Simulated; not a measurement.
# Nb3CdB: a trial structure relaxed, part 3 of 4

The task: take a trial cell of Nb3CdB to zero force and stress.

DFT PBE, scalar-relativistic, plane waves, PAW. Earlier steps stand in the parts before.

## (4) Spin check on a coarse mesh

input.yaml

```yaml
crystal:
  lattice:
    - [4.29463809, 0.0, 0.0]
    - [-2.147319045, 3.719265686, 0.0]
    - [0.0, 0.0, 7.4165405855]
  atoms:
    - { symbol: Nb, position: [0.3333333333, 0.6666666667, 0.308277984], spin: 1.0 }
    - { symbol: Nb, position: [0.6666666667, 0.3333333333, 0.308277984], spin: 1.0 }
    - { symbol: Nb, position: [0.0, 0.0, 0.5413004263], spin: 1.0 }
    - { symbol: Cd, position: [0.0, 0.0, 0.9338247656] }
    - { symbol: B, position: [0.0, 0.0, 0.2412466301] }
basis:
  ecutwfc: 420
kpoints:
  mp_grid: { grid: [6, 6, 4] }
hamiltonian:
  xc: pbe
scf:
  occupations: { method: gaussian, width: 0.1 }
  lower_state_search: "off"
output:
  forces: true
  stress: true
  eigenvalues: true
  populations: true
magnetization:
  spin_polarized: true
```

On the command line:

```
$ dft run input.yaml --threads 1 --pin off --max-ram 2560MiB --backend cpu --events-out ev --progress --plain --runs-dir out
```

The program printed (excerpt; [...] marks lines left out):

```text
[...]
SCF converged after 19 iterations
Magnetization: 0.0000 μB (31.0000 up, 31.0000 down)
Absolute magnetization: 0.0000 μB (∫|ρ↑−ρ↓|, with the PAW one-centre terms)
Spin contamination: 0.0000 ħ² per cell (⟨S²⟩ above its minimum at these occupations)
[...]
        0.000000       0.087781      -0.000000
        0.000000      -0.000000      -0.015058
  P = ⅓ Tr σ = 0.0535 GPa (0.535 kbar)
--- Band table (eV; the first three rows and the last of 42) ---
[...]
--- Löwdin populations: 5 sites ---
  site symbol       q [e]    m [muB]
     0     Nb     12.9345    -0.0000
     1     Nb     12.9345    -0.0000
     2     Nb     12.7791     0.0000
     3     Cd     19.1620    -0.0000
     4      B      3.8202     0.0000
  spilling = 0.005964 (of n_electrons = 62.000000)
```

It took 35 s on 1 thread of Arm Neoverse V1, shared host; peak memory 0.42 GiB.

Site by site:

```tsv
atom	Löwdin electrons
Nb1	12.93
Nb2	12.93
Nb3	12.78
Cd4	19.16
B5	3.82
```

The Löwdin counts miss 0.37 of the 62 electrons, which the atomic orbitals do not span, so they are no charges.

The same cell is solved with trial moments on Nb. The largest site moment that stays is 0.00 μB and the cell's total 0.00 μB. The workflow keeps spin only above 0.25 μB on a site, so the next run goes without spin.

## (5) Relaxation on the finer mesh

The end of the coarse run is made exact in the group found at a tolerance of 0.06 Å and reduced to its primitive cell.

input.yaml

```yaml
crystal:
  lattice:
    - [4.29463809, 0.0, 0.0]
    - [-2.147319045, 3.719265686, 0.0]
    - [0.0, 0.0, 7.4165405855]
  atoms:
    - { symbol: Nb, position: [0.3333333333, 0.6666666667, 0.308277984] }
    - { symbol: Nb, position: [0.6666666667, 0.3333333333, 0.308277984] }
    - { symbol: Nb, position: [0.0, 0.0, 0.5413004263] }
    - { symbol: Cd, position: [0.0, 0.0, 0.9338247656] }
    - { symbol: B, position: [0.0, 0.0, 0.2412466301] }
basis:
  ecutwfc: 420
kpoints:
  mp_grid: { grid: [12, 12, 6] }
hamiltonian:
  xc: pbe
scf:
  occupations: { method: gaussian, width: 0.1 }
output:
  forces: true
  stress: true
  eigenvalues: true
  write_density: true
  write_potential: true
  elf: true
  volumetric_format: npy
relax:
  adjacent_minimum: "off"
  f_tol: 0.01
  max_steps: 80
  cell: { stress_tol: 0.05 }
```

On the command line:

```
$ dft run input.yaml --threads 1 --pin off --max-ram 2560MiB --backend cpu --events-out ev --progress --plain --runs-dir out
```

The program printed:

```text
Warning: RAYON_NUM_THREADS=1 ignored (pool sized by the plan → 1); use --threads N
Engine: dft, aarch64-unknown-linux-gnu
Pseudopotentials: kind: paw
Pseudopotential: Nb, paw, valence charge 13, recommended cutoff 420 eV (normal), Nb.paw
Pseudopotential: Cd, paw, valence charge 20, recommended cutoff 420 eV (normal), Cd.paw
Pseudopotential: B, paw, valence charge 3, recommended cutoff 420 eV (normal), B.paw
Functional definition: PBE
  parameter kappa = 0.804
  parameter beta = 0.06672455060314922
  exchange = pbe_x(kappa = kappa, mu = beta*pi^2/3)
  correlation = pbe_c(beta = beta)
Crystal: 5 atoms, lattice volume = 118.464 Å³
Basis set: ecut = 420 eV, 2311 PW (Γ), exchange–correlation on 60×60×100 points (8 copies of the dense FFT grid, shifted against one another)
Bands: 38, of which v1, the nominal top of the filled ones, is band 31 counted from 1 (30 counted from 0)
Symmetry: 12 space group operations
Space group: P6mm (ITA 183), of the structure as read, at distance tolerance 4.9e-5 Å
k-points: 76 of 864 (time reversal used)
Non-local potential: Nb, projectors of the file, l = 0: 3, l = 1: 2, l = 2: 2, l = 3: 1
Non-local potential: Cd, projectors of the file, l = 0: 3, l = 1: 2, l = 2: 2, l = 3: 1
Non-local potential: B, projectors of the file, l = 0: 2, l = 1: 2, l = 2: 1
PAW form: soft (Blöchl's): semilocal exchange-correlation on the pseudo side does not see the compensation charge
PAW one-centre angular grid: Nb, 590 points (default); XC on 64 Gauss nodes
PAW one-centre angular grid: Cd, 590 points (default); XC on 64 Gauss nodes
PAW one-centre angular grid: B, 110 points (default); XC on 64 Gauss nodes
Initial density: superposition of atomic densities (neutral atoms: chi_scale 0, normalization atom), corrected by the library's trained network
Initial wavefunctions: pseudopotential atomic-orbital guess
Functional: x = pbe(κ = 0.804, μ = 0.2195149727645171), c = pbe(β = 0.06672455060314922)
SCF iter   1: F=—  HF=-22062.251648 eV  |F-HF|=—  |Δ(HF+E_count)|=         —  Δρ=1.01e-2  dr2=5.43e-1  ethr=1.77e-3  ⟨swp⟩=5.8  Hψ=10467  notcnv=0
preconditioner: auto → LDOS  [metal: Δε(μ)=0.010 eV  Ē_g=5.971 eV  σ=0.100 eV  W_gap=0.06  n_scr=34 (ndim 8)  ℏωp=18.7 eV  f_vac=0.069  D(μ)=5.17/eV (n_scr^D=36)  β→1.0]
SCF iter   2: F=—  HF=-22062.209088 eV  |F-HF|=—  |Δ(HF+E_count)|=   4.26e-2  Δρ=2.82e-3  dr2=1.52e-2  ethr=8.76e-4  ⟨swp⟩=2.0  Hψ=3893  notcnv=0  defer=64
SCF iter   3: F=—  HF=-22062.209269 eV  |F-HF|=—  |Δ(HF+E_count)|=   1.81e-4  Δρ=1.49e-3  dr2=7.79e-3  ethr=2.45e-5  ⟨swp⟩=2.0  Hψ=4756  notcnv=0  defer=64
SCF iter   4: F=—  HF=-22062.208291 eV  |F-HF|=—  |Δ(HF+E_count)|=   9.78e-4  Δρ=5.38e-4  dr2=1.30e-3  ethr=1.26e-5  ⟨swp⟩=2.2  Hψ=4387  notcnv=0  defer=64
SCF iter   5: F=—  HF=-22062.208193 eV  |F-HF|=—  |Δ(HF+E_count)|=   9.81e-5  Δρ=2.21e-4  dr2=8.65e-5  ethr=2.10e-6  ⟨swp⟩=2.5  Hψ=4037  notcnv=0  defer=64
SCF iter   6: F=—  HF=-22062.208150 eV  |F-HF|=—  |Δ(HF+E_count)|=   4.23e-5  Δρ=6.93e-5  dr2=3.19e-6  ethr=1.40e-7  ⟨swp⟩=2.0  Hψ=4021  notcnv=0  defer=64
SCF iter   7: F=—  HF=-22062.208151 eV  |F-HF|=—  |Δ(HF+E_count)|=   1.01e-6  Δρ=2.66e-5  dr2=4.39e-7  ethr=5.15e-9  ⟨swp⟩=2.3  Hψ=5150  notcnv=0  defer=64
SCF iter   8: F=-22062.208151 eV  HF=-22062.208151 eV  |F-HF|=1.19e-8  |Δ(HF+E_count)|=   1.90e-7  Δρ=1.10e-5  dr2=8.58e-8  ethr=1.61e-10  ⟨swp⟩=13.4  Hψ=20600  notcnv=0
SCF 1 converged in 8 iterations: F = -22062.208151 eV  dr2 = 8.58e-8
relax step   1: F+E_penalty+E_count = -22062.20815140 eV  Δ(F+E_penalty+E_count) = +0.000e0 eV  max|allowed force component| = 5.587e-2 eV/Å  Δτ_max = 0.0000 Å  P = -0.021 GPa  Ω = 118.464 Å³  (8 SCF iters, dr2 threshold 1.00e-7 eV, accepted)
Crystal: 5 atoms, lattice volume = 118.507 Å³
Initial density: handed on by an earlier stage of this run
Initial wavefunctions: those handed on with the density
iter 1 solved again at ethr=2.60e-5 eV; its pass at ethr=3.10e-3 eV (dr2=1.62e-2 eV) is discarded
SCF iter   1: F=—  HF=-22062.210084 eV  |F-HF|=—  |Δ(HF+E_count)|=         —  Δρ=2.06e-3  dr2=1.65e-2  ethr=2.60e-5  ⟨swp⟩=1.7  Hψ=10907  notcnv=0
preconditioner: auto → LDOS  [metal: Δε(μ)=0.008 eV  Ē_g=5.906 eV  σ=0.100 eV  W_gap=0.04  n_scr=34 (ndim 8)  ℏωp=18.7 eV  f_vac=0.074  D(μ)=5.48/eV (n_scr^D=36)  β→1.0]
SCF iter   2: F=—  HF=-22062.208901 eV  |F-HF|=—  |Δ(HF+E_count)|=   1.18e-3  Δρ=4.91e-4  dr2=3.63e-4  ethr=2.60e-5  ⟨swp⟩=1.6  Hψ=2955  notcnv=0
SCF iter   3: F=—  HF=-22062.208901 eV  |F-HF|=—  |Δ(HF+E_count)|=   2.06e-7  Δρ=3.32e-4  dr2=1.58e-4  ethr=5.85e-7  ⟨swp⟩=2.0  Hψ=5172  notcnv=0
SCF iter   4: F=—  HF=-22062.208845 eV  |F-HF|=—  |Δ(HF+E_count)|=   5.58e-5  Δρ=6.31e-5  dr2=4.59e-6  ethr=2.54e-7  ⟨swp⟩=2.2  Hψ=4477  notcnv=0
SCF iter   5: F=—  HF=-22062.208845 eV  |F-HF|=—  |Δ(HF+E_count)|=   4.94e-7  Δρ=2.78e-5  dr2=8.01e-7  ethr=7.40e-9  ⟨swp⟩=2.0  Hψ=5169  notcnv=0
SCF iter   6: F=-22062.208845 eV  HF=-22062.208845 eV  |F-HF|=2.27e-8  |Δ(HF+E_count)|=   1.28e-8  Δρ=1.12e-5  dr2=7.48e-8  ethr=3.15e-10  ⟨swp⟩=10.9  Hψ=20876  notcnv=0
SCF 2 converged in 6 iterations: F = -22062.208845 eV  dr2 = 7.48e-8
relax step   2: F+E_penalty+E_count = -22062.20884531 eV  Δ(F+E_penalty+E_count) = -6.939e-4 eV  max|allowed force component| = 4.513e-2 eV/Å  Δτ_max = 0.0153 Å  P = -0.261 GPa  Ω = 118.507 Å³  energy of the carried Pulay correction = -1.226e-5 eV  (6 SCF iters, dr2 threshold 1.95e-7 eV, accepted)
Crystal: 5 atoms, lattice volume = 118.222 Å³
iter 1 solved again at ethr=6.84e-7 eV; its pass at ethr=3.10e-3 eV (dr2=4.24e-4 eV) is discarded
SCF iter   1: F=—  HF=-22062.209447 eV  |F-HF|=—  |Δ(HF+E_count)|=         —  Δρ=2.80e-4  dr2=4.33e-4  ethr=6.84e-7  ⟨swp⟩=2.1  Hψ=12031  notcnv=0
preconditioner: auto → LDOS  [metal: Δε(μ)=0.006 eV  Ē_g=5.901 eV  σ=0.100 eV  W_gap=0.03  n_scr=34 (ndim 8)  ℏωp=18.7 eV  f_vac=0.071  D(μ)=5.57/eV (n_scr^D=36)  β→1.0]
SCF iter   2: F=—  HF=-22062.209402 eV  |F-HF|=—  |Δ(HF+E_count)|=   4.53e-5  Δρ=1.16e-4  dr2=2.30e-5  ethr=6.84e-7  ⟨swp⟩=2.0  Hψ=3644  notcnv=0
SCF iter   3: F=—  HF=-22062.209380 eV  |F-HF|=—  |Δ(HF+E_count)|=   2.20e-5  Δρ=6.25e-5  dr2=1.00e-5  ethr=3.70e-8  ⟨swp⟩=2.0  Hψ=4673  notcnv=0
SCF iter   4: F=—  HF=-22062.209378 eV  |F-HF|=—  |Δ(HF+E_count)|=   2.03e-6  Δρ=2.19e-5  dr2=1.68e-6  ethr=1.62e-8  ⟨swp⟩=2.7  Hψ=4607  notcnv=0
SCF iter   5: F=-22062.209377 eV  HF=-22062.209377 eV  |F-HF|=7.67e-8  |Δ(HF+E_count)|=   3.13e-7  Δρ=5.91e-6  dr2=8.69e-8  ethr=4.10e-10  ⟨swp⟩=7.7  Hψ=19671  notcnv=0
SCF 3 converged in 5 iterations: F = -22062.209377 eV  dr2 = 8.69e-8
relax step   3: F+E_penalty+E_count = -22062.20937730 eV  Δ(F+E_penalty+E_count) = -5.320e-4 eV  max|allowed force component| = 7.910e-3 eV/Å  Δτ_max = 0.0050 Å  P = -0.056 GPa  Ω = 118.222 Å³  energy of the carried Pulay correction = +6.830e-5 eV  (5 SCF iters, dr2 threshold 2.54e-7 eV, accepted)
Crystal: 5 atoms, lattice volume = 118.153 Å³
iter 1 solved again at ethr=3.30e-8 eV; its pass at ethr=3.10e-3 eV (dr2=2.05e-5 eV) is discarded
SCF iter   1: F=—  HF=-22062.209451 eV  |F-HF|=—  |Δ(HF+E_count)|=         —  Δρ=1.47e-4  dr2=2.05e-5  ethr=3.30e-8  ⟨swp⟩=3.0  Hψ=14352  notcnv=0
preconditioner: auto → LDOS  [metal: Δε(μ)=0.001 eV  Ē_g=5.905 eV  σ=0.100 eV  W_gap=0.00  n_scr=34 (ndim 8)  ℏωp=18.7 eV  f_vac=0.071  D(μ)=5.58/eV (n_scr^D=36)  β→1.0]
SCF iter   2: F=—  HF=-22062.209443 eV  |F-HF|=—  |Δ(HF+E_count)|=   8.28e-6  Δρ=4.62e-5  dr2=4.24e-6  ethr=3.30e-8  ⟨swp⟩=2.0  Hψ=4162  notcnv=0
SCF iter   3: F=—  HF=-22062.209442 eV  |F-HF|=—  |Δ(HF+E_count)|=   6.79e-7  Δρ=1.70e-5  dr2=3.89e-7  ethr=6.85e-9  ⟨swp⟩=2.0  Hψ=4282  notcnv=0
SCF iter   4: F=—  HF=-22062.209442 eV  |F-HF|=—  |Δ(HF+E_count)|=   9.25e-8  Δρ=4.57e-6  dr2=2.68e-8  ethr=6.28e-10  ⟨swp⟩=2.0  Hψ=4060  notcnv=0
SCF iter   5: F=-22062.209442 eV  HF=-22062.209442 eV  |F-HF|=8.00e-11  |Δ(HF+E_count)|=   4.71e-9  Δρ=1.43e-6  dr2=2.13e-9  ethr=3.88e-11  ⟨swp⟩=8.2  Hψ=16840  notcnv=0
SCF 4 converged in 5 iterations: F = -22062.209442 eV  dr2 = 2.13e-9
relax step   4: F+E_penalty+E_count = -22062.20944209 eV  Δ(F+E_penalty+E_count) = -6.479e-5 eV  max|allowed force component| = 9.257e-3 eV/Å  Δτ_max = 0.0014 Å  P = -0.016 GPa  Ω = 118.153 Å³  energy of the carried Pulay correction = +8.783e-5 eV  (5 SCF iters, dr2 threshold 2.41e-8 eV, accepted)
Initial wavefunctions: pseudopotential atomic-orbital guess (no wavefunctions were taken with the density)
iter 1 solved again at ethr=1.18e-7 eV; its pass at ethr=3.10e-3 eV (dr2=7.32e-5 eV) is discarded
SCF iter   1: F=—  HF=-22062.209350 eV  |F-HF|=—  |Δ(HF+E_count)|=         —  Δρ=7.08e-6  dr2=1.04e-8  ethr=1.18e-7  ⟨swp⟩=4.0  Hψ=19401  notcnv=0
eigensolver tolerance schedule: the retry pair's looser diagonalisation over-reported the residual by 7016.56 of it (diagonalisation noise at 0.36 of the residual, at the tolerance the schedule requests for it); recorded, not acted on — ethr = c·dr2/N_el stays at c = 1.0e-1
preconditioner: auto → LDOS  [metal: Δε(μ)=0.001 eV  Ē_g=5.906 eV  σ=0.100 eV  W_gap=0.00  n_scr=34 (ndim 8)  ℏωp=18.7 eV  f_vac=0.071  D(μ)=5.58/eV (n_scr^D=36)  β→1.0]
SCF iter   2: F=—  HF=-22062.209349 eV  |F-HF|=—  |Δ(HF+E_count)|=   9.45e-7  Δρ=1.72e-6  dr2=2.37e-9  ethr=1.68e-11  ⟨swp⟩=3.4  Hψ=6571  notcnv=0
SCF iter   3: F=—  HF=-22062.209349 eV  |F-HF|=—  |Δ(HF+E_count)|=  4.29e-10  Δρ=7.77e-7  dr2=7.13e-10  ethr=3.82e-12  ⟨swp⟩=2.0  Hψ=5240  notcnv=0
SCF iter   4: F=—  HF=-22062.209349 eV  |F-HF|=—  |Δ(HF+E_count)|=  1.60e-10  Δρ=2.82e-7  dr2=6.55e-11  ethr=1.15e-12  ⟨swp⟩=2.0  Hψ=5134  notcnv=0
SCF iter   5: F=-22062.209349 eV  HF=-22062.209349 eV  |F-HF|=7.28e-12  |Δ(HF+E_count)|=  1.46e-11  Δρ=1.15e-7  dr2=1.22e-11  ethr=1.00e-12  ⟨swp⟩=6.8  Hψ=13196  notcnv=0
SCF 5 converged in 5 iterations: F = -22062.209349 eV  dr2 = 1.22e-11
relax step   5: F+E_penalty+E_count = -22062.20934944 eV  Δ(F+E_penalty+E_count) = +9.266e-5 eV  max|allowed force component| = 9.252e-3 eV/Å  Δτ_max = 0.0000 Å  P = -0.017 GPa  Ω = 118.153 Å³  stress off target by 3.06e-2 GPa  SCF on the basis re-selected at this cell (its energy is not comparable with the rows above)  (5 SCF iters)
basis re-selected at this cell: Δ(F+E_penalty+E_count) = +9.266e-5 eV, ΔP = -0.000 GPa vs the last step (what re-selecting the basis moved, of the pressure what is left beyond the Pulay correction that the steps carried, after the strain that the cell walked since its last selection, with what the two solves' SCF thresholds leave and, on support functions, any second-order correction that the steps lacked; it is no measure of the basis error at this ecutwfc). This SCF's stress stands 3.06e-2 GPa from its target on what of the cell is left free (relax.cell.stress_tol is 5.00e-2 GPa) and its largest allowed force component is 9.25e-3 eV/Å (relax.f_tol is 1.00e-2 eV/Å): within both
SCF converged after 5 iterations
Free energy (F): -22062.209349 eV
Harris-Foulkes:  -22062.209349 eV  (|F-HF|=7.28e-12)
Internal energy: -22062.181456 eV  (E = F + TS)
E sigma→0 (E₀):  -22062.195403 eV
Entropy (-TS):   -0.027893 eV (-5.579 meV/atom)
Fermi energy:    10.386268 eV
--- Per-component energies (eV) ---
  E_band       = -966.677653
  E_kinetic    = 1732.880958
  E_local      = -7658.339412  (includes V_loc(G=0)·N_el)
  E_nonlocal   = 407.756888
  E_hartree    = 3154.775572
  E_xc         = -731.407288
  E_vxc        = -893.147890  (∫ρ·V_xc dr)
  E_paw        = -13381.999435  (= ΣΔE_a)
  E_vpaw       = -865.379217  (= ΣTr[D̂ρ^β])
  E_aug_tail   = 0.000030  (compensation charges beyond the density's cutoff)
  E_ewald      = -5585.848770
  E_smearing   = -0.027893  (= −TS)
  E_closure    = -0.000000  (closes the sum)
  Σ components = -22062.209349   (vs F -22062.209349, Δ=0.00e0)
--- Forces (eV/Å), atoms counted from 1 ---
  atom   1  Nb     0.00000000     0.00000000    -0.00010867
  atom   2  Nb     0.00000000    -0.00000000    -0.00010867
  atom   3  Nb     0.00000000    -0.00000000    -0.00925148
  atom   4  Cd     0.00000000    -0.00000000     0.00548915
  atom   5  B      0.00000000     0.00000000     0.00398257
  max |Σ_I F_I| component: 2.90e-6 eV/Å
--- Stress (GPa, compression-positive) ---
       -0.030625       0.000000       0.000000
       -0.000000      -0.030625       0.000000
       -0.000000       0.000000       0.011429
  P = ⅓ Tr σ = -0.0166 GPa (-0.166 kbar)
--- Band table (eV; the first three rows and the last of 76) ---
  k-point 0: bands = ["-91.9339", "-52.9958", "-52.9747", "-52.9747", "-45.0791", "-44.6339", "-43.9187", "-21.5268", "-21.5268", "-21.1592", "-21.1191", "-21.1191", "-20.5124", "-19.9592", "-19.6541", "-19.6541", "1.2590", "2.1901", "2.1901", "2.2603", "2.2603", "2.6521", "6.1025", "6.7944", "6.7944", "7.4920", "8.2864", "8.2864", "8.4798", "10.5152", "10.5152", "10.8582", "10.8582", "11.4545", "11.8282", "11.8282", "13.0064", "13.6346"]
  k-point 1: bands = ["-91.9339", "-52.9958", "-52.9747", "-52.9747", "-45.0791", "-44.6339", "-43.9187", "-21.5268", "-21.5268", "-21.1592", "-21.1191", "-21.1191", "-20.5124", "-19.9592", "-19.6541", "-19.6541", "1.2994", "2.1913", "2.1913", "2.2602", "2.2602", "2.6053", "5.9775", "6.7818", "6.7818", "7.4401", "8.2868", "8.2868", "8.7973", "10.5614", "10.5614", "10.8584", "10.8584", "11.4456", "11.8290", "11.8290", "13.0118", "13.5710"]
  k-point 2: bands = ["-91.9339", "-52.9957", "-52.9747", "-52.9747", "-45.0791", "-44.6339", "-43.9187", "-21.5268", "-21.5268", "-21.1591", "-21.1191", "-21.1191", "-20.5125", "-19.9592", "-19.6541", "-19.6541", "1.3916", "2.1935", "2.1935", "2.2601", "2.2601", "2.4988", "5.7751", "6.7570", "6.7570", "7.3785", "8.2877", "8.2877", "9.3948", "10.6576", "10.6576", "10.8590", "10.8590", "11.4084", "11.8305", "11.8305", "13.0228", "13.4421"]
  k-point 75: bands = ["-91.9339", "-52.9957", "-52.9749", "-52.9749", "-45.0713", "-44.2899", "-44.2899", "-21.8690", "-21.1729", "-21.1729", "-21.0561", "-20.5655", "-20.5655", "-20.2325", "-20.2325", "-19.3268", "1.5953", "2.1523", "2.1523", "2.2948", "2.2948", "2.9514", "6.2670", "7.5872", "7.5872", "8.8249", "8.8823", "8.8823", "9.1935", "9.1935", "9.5228", "9.9084", "9.9084", "11.2930", "11.3397", "11.3397", "12.2880", "12.2880"]
--- Relaxed structure (4 steps of the walk, 4 accepted, 1 SCFs on fresh bases) ---
  F+E_penalty+E_count = -22062.20934944 eV   max|allowed force component| = 9.252e-3 eV/Å   (the final SCF, on the basis selected at the relaxed cell)
  cell:  # Å, volume = 118.1529 Å³
    - [4.285718377392337, -5.389171255687588e-33, -1.347292813921897e-33]
    - [-2.1428591886961685, 3.7115409882875885, -4.674140191005059e-33]
    - [-2.3387988936017518e-33, -8.337272739886037e-33, 7.4279102083785435]
  atoms:
    - { symbol: Nb, position: [0.33333333333333326, 0.6666666666666666, 0.3066097325694081] }
    - { symbol: Nb, position: [0.6666666666666667, 0.33333333333333326, 0.3066097325694081] }
    - { symbol: Nb, position: [7.537506609764161e-35, -2.304322674441731e-34, 0.5428757424937467] }
    - { symbol: Cd, position: [2.3485257822668083e-34, 3.650668506699817e-34, 0.9345133340755509] }
    - { symbol: B, position: [4.193774182791049e-35, -8.803030441687508e-35, 0.24231924829188597] }
```

Run time: 2.9 min. Hardware: 1 thread of Arm Neoverse V1, shared host; peak memory 0.54 GiB.

The steps of the relaxation:

| step | E - E(step 1) (eV/cell) | largest force component (eV/Å) | pressure (GPa) | volume (Å³) |
| --- | --- | --- | --- | --- |
| 1 | 0.0000 | 0.0559 | -0.02 | 118.46 |
| 2 | -0.0007 | 0.0451 | -0.26 | 118.51 |
| 3 | -0.0012 | 0.0079 | -0.06 | 118.22 |
| 4 | -0.0013 | 0.0093 | -0.02 | 118.15 |
| 5 | -0.0012 | 0.0093 | -0.02 | 118.15 |

Step 1 is the start. Step 5 repeats the geometry before it on a plane-wave basis chosen anew for that cell, so its energy need not be comparable with the rows above.

|  | before | after | change |
| --- | --- | --- | --- |
| a (Å) | 4.295 | 4.286 | -0.2 % |
| b (Å) | 4.295 | 4.286 | -0.2 % |
| c (Å) | 7.417 | 7.428 | +0.2 % |
| volume (Å³/atom) | 23.69 | 23.63 | -0.3 % |
| shortest distance (Å) | 2.225 | 2.233 | +0.3 % |
| space group (0.01 Å) | P6mm | P6mm | same |

The run keeps the 12 symmetry operations of the start, so it could not have lowered the symmetry.

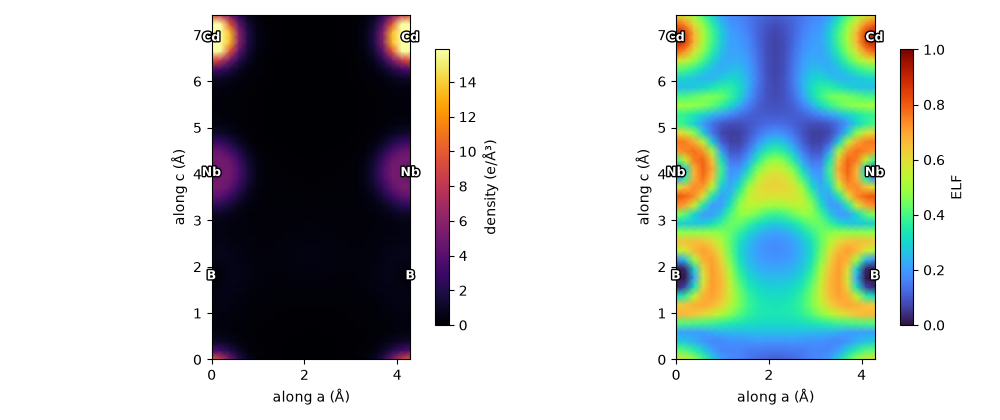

Density (left) and ELF (right) in a lattice plane of the grid's cell (edges 4.29 and 7.43 Å, at 0.000 of the third edge), which holds Nb and Cd and B. Only atoms in the plane are labelled; the density scale stops at 15.88 e/Å³. Both are smooth fields of the valence electrons: close to the nuclei they are not physical.

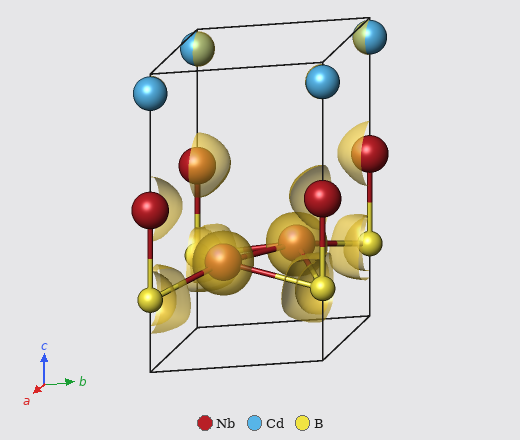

Surface of ELF = 0.65, drawn in one cell.

Maxima of ELF outside the ion cores: 0.71 in the shell around B, 0.8 Å from B; 0.71 beside B, off the lines to its neighbours, 0.8 Å from B; 0.62 between the atoms, 1.9 Å from Nb.

(Part 3 of 4 ends here.)
